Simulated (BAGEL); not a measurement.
**C2F5 (pentafluoroethyl): ROHF/cc-pVDZ (density fitting with cc-pvqz-jkfit)**

Aim: the vertical doublet–quartet gap of C2F5 (pentafluoroethyl) at ROHF/cc-pVDZ (density fitting with cc-pvqz-jkfit), from 2 runs. 

The results are computed with BAGEL 1.2.2.

**1. Starting point**

C2F5 has 7 atoms, charge 0, and is taken as a doublet. SMILES: `F[C](F)C(F)(F)F`. Geometry: relaxed at PBE0-D4/def2-TZVP.

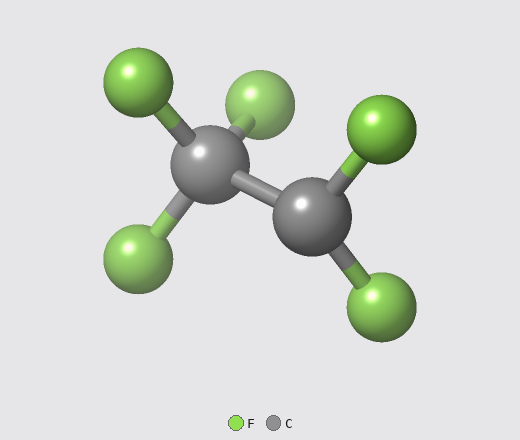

Viewed from a chosen angle; fluorine green, carbon grey.

**2. The energy at ROHF/cc-pVDZ (density fitting with cc-pvqz-jkfit)**

calc.json

```json
{ "bagel": [

{
  "title": "molecule",
  "basis": "cc-pvdz.json",
  "df_basis": "cc-pvqz-jkfit",
  "angstrom": true,
  "geometry": [
    { "atom": "F", "xyz": [       1.561030,      -0.846020,       0.512950 ] },
    { "atom": "C", "xyz": [       0.322010,      -0.468420,       0.723150 ] },
    { "atom": "F", "xyz": [      -0.464130,      -1.481230,       1.002660 ] },
    { "atom": "C", "xyz": [      -0.228340,       0.480800,      -0.320510 ] },
    { "atom": "F", "xyz": [       0.577960,       1.527090,      -0.444820 ] },
    { "atom": "F", "xyz": [      -1.434800,       0.896110,       0.043240 ] },
    { "atom": "F", "xyz": [      -0.333720,      -0.108340,      -1.516660 ] }
  ]
},

{ "title": "rohf", "nopen": 1 },

{ "title": "print", "file": "orbitals.molden", "orbitals": true }

]}
```

The basis set cc-pVDZ is read from a file made from the Basis Set Exchange's data (not shown).

The run is started by

```sh
BAGEL_NUM_THREADS=1 BAGEL calc.json > calc.out
```

The log of the run:

```text
* using 1 threads per process

  ===============================================================
  ===============================================================

  *** Geometry ***

  { "atom" : "F", "xyz" : [      2.949919,     -1.598746,      0.969335 ] },
  { "atom" : "C", "xyz" : [      0.608511,     -0.885186,      1.366555 ] },
  { "atom" : "F", "xyz" : [     -0.877079,     -2.799119,      1.894753 ] },
  { "atom" : "C", "xyz" : [     -0.431500,      0.908580,     -0.605676 ] },
  { "atom" : "F", "xyz" : [      1.092186,      2.885782,     -0.840588 ] },
  { "atom" : "F", "xyz" : [     -2.711379,      1.693402,      0.081712 ] },
  { "atom" : "F", "xyz" : [     -0.630639,     -0.204733,     -2.866072 ] },

  Number of auxiliary basis functions:      742

  Since a DF basis is specified, we compute 2- and 3-index integrals:
    o Being stored without compression. Storage requirement is 0.057 GB

  Number of basis functions:       98
  Number of electrons      :       57

    * METHOD: MOLECULE                             0.34

  *** Open-shell HF ***

  === Nuclear Repulsion ===
   346.1120023625

      * DIIS with orbital gradients will be used.

  === ROHF iteration (cc-pvdz.json) ===
      0       -572.50901356          0.03738752           0.19
      1       -572.73731448          0.02831229           0.18
      2       -572.83548919          0.01719721           0.18
      3       -572.90188499          0.00107979           0.19
      4       -572.90270733          0.00035887           0.19
      5       -572.90292816          0.00015852           0.19
      6       -572.90296267          0.00004938           0.19
      7       -572.90299357          0.00002067           0.18
      8       -572.90299771          0.00000633           0.18
      9       -572.90299980          0.00000272           0.18
     10       -572.90300031          0.00000103           0.18
     11       -572.90300045          0.00000026           0.18
     12       -572.90300048          0.00000013           0.18
     13       -572.90300049          0.00000003           0.18
     14       -572.90300048          0.00000001           0.19
     15       -572.90300048          0.00000000           0.19
    * SCF iteration converged.

    * S^2 (ROHF) is 0.7500

    * Permanent dipole moment:
           (   -0.047221,    -0.048778,    -0.257375) a.u.

    * METHOD: ROHF                                 3.12

    * METHOD: PRINT                                0.01

  ===============================================================
```

Wall time 3.9 s (1 thread of AMD EPYC 9R45 (Zen 5), shared host); peak memory 0.2 GiB.

**3. The quartet**

job.json

```json
{ "bagel": [

{
  "title": "molecule",
  "basis": "cc-pvdz.json",
  "df_basis": "cc-pvqz-jkfit",
  "angstrom": true,
  "geometry": [
    { "atom": "F", "xyz": [       1.561030,      -0.846020,       0.512950 ] },
    { "atom": "C", "xyz": [       0.322010,      -0.468420,       0.723150 ] },
    { "atom": "F", "xyz": [      -0.464130,      -1.481230,       1.002660 ] },
    { "atom": "C", "xyz": [      -0.228340,       0.480800,      -0.320510 ] },
    { "atom": "F", "xyz": [       0.577960,       1.527090,      -0.444820 ] },
    { "atom": "F", "xyz": [      -1.434800,       0.896110,       0.043240 ] },
    { "atom": "F", "xyz": [      -0.333720,      -0.108340,      -1.516660 ] }
  ]
},

{
  "title": "rohf",
  "nopen": 3
},

{
  "title": "print",
  "file": "orbitals.molden",
  "orbitals": true
}

]}
```

The basis set cc-pVDZ is read from a file made from the Basis Set Exchange's data (not shown).

The run is started by

```sh
BAGEL_NUM_THREADS=1 BAGEL job.json > job.out
```

The log of the run:

```text
* using 1 threads per process

  ===============================================================
  ===============================================================

  *** Geometry ***

  { "atom" : "F", "xyz" : [      2.949919,     -1.598746,      0.969335 ] },
  { "atom" : "C", "xyz" : [      0.608511,     -0.885186,      1.366555 ] },
  { "atom" : "F", "xyz" : [     -0.877079,     -2.799119,      1.894753 ] },
  { "atom" : "C", "xyz" : [     -0.431500,      0.908580,     -0.605676 ] },
  { "atom" : "F", "xyz" : [      1.092186,      2.885782,     -0.840588 ] },
  { "atom" : "F", "xyz" : [     -2.711379,      1.693402,      0.081712 ] },
  { "atom" : "F", "xyz" : [     -0.630639,     -0.204733,     -2.866072 ] },

  Number of auxiliary basis functions:      742

  Since a DF basis is specified, we compute 2- and 3-index integrals:
    o Being stored without compression. Storage requirement is 0.057 GB

  Number of basis functions:       98
  Number of electrons      :       57

    * METHOD: MOLECULE                             0.36

  *** Open-shell HF ***

  === Nuclear Repulsion ===
   346.1120023625

      * DIIS with orbital gradients will be used.

  === ROHF iteration (cc-pvdz.json) ===
      0       -572.06833016          0.03373269           0.21
      1       -572.24574062          0.02830591           0.20
      2       -572.33045421          0.01928616           0.20
      3       -572.41285376          0.00134201           0.20
      4       -572.41403281          0.00056874           0.20
      5       -572.41445189          0.00028833           0.20
      6       -572.41456889          0.00008750           0.20
      7       -572.41460947          0.00003123           0.20
      8       -572.41461889          0.00001457           0.20
      9       -572.41462117          0.00000703           0.20
     10       -572.41462173          0.00000405           0.20
     11       -572.41462157          0.00000225           0.20
     12       -572.41462152          0.00000127           0.20
     13       -572.41462148          0.00000085           0.20
     14       -572.41462146          0.00000046           0.20
     15       -572.41462147          0.00000025           0.20
     16       -572.41462148          0.00000014           0.20
     17       -572.41462149          0.00000008           0.20
     18       -572.41462149          0.00000007           0.20
     19       -572.41462149          0.00000006           0.20
     20       -572.41462149          0.00000005           0.20
     21       -572.41462149          0.00000004           0.20
     22       -572.41462148          0.00000003           0.20
     23       -572.41462148          0.00000003           0.20
     24       -572.41462148          0.00000002           0.21
     25       -572.41462148          0.00000001           0.21
     26       -572.41462148          0.00000001           0.20
    * SCF iteration converged.

    * S^2 (ROHF) is 3.7500

    * Permanent dipole moment:
           (   -0.004924,    -0.096192,    -0.144955) a.u.

    * METHOD: ROHF                                 5.56

    * METHOD: PRINT                                0.01

  ===============================================================
```

It took 6.3 s on 1 thread of AMD EPYC 9R45 (Zen 5), shared host; peak memory 0.2 GiB.

**4. Results**

Level: ROHF/cc-pVDZ (density fitting with cc-pvqz-jkfit).

| quantity | value |
| --- | --- |
| doublet: total energy | -572.90300 Eh |
| doublet: dipole moment | 0.68 D |
| doublet: ⟨S²⟩ | 0.750 |
| quartet: total energy | -572.41462 Eh |
| quartet: dipole moment | 0.44 D |
| quartet: ⟨S²⟩ | 3.750 |
| vertical energy of the quartet above the doublet | 13.289 eV |

**Reading.** At this shape the quartet lies 13.29 eV (1282 kJ/mol) above the doublet.
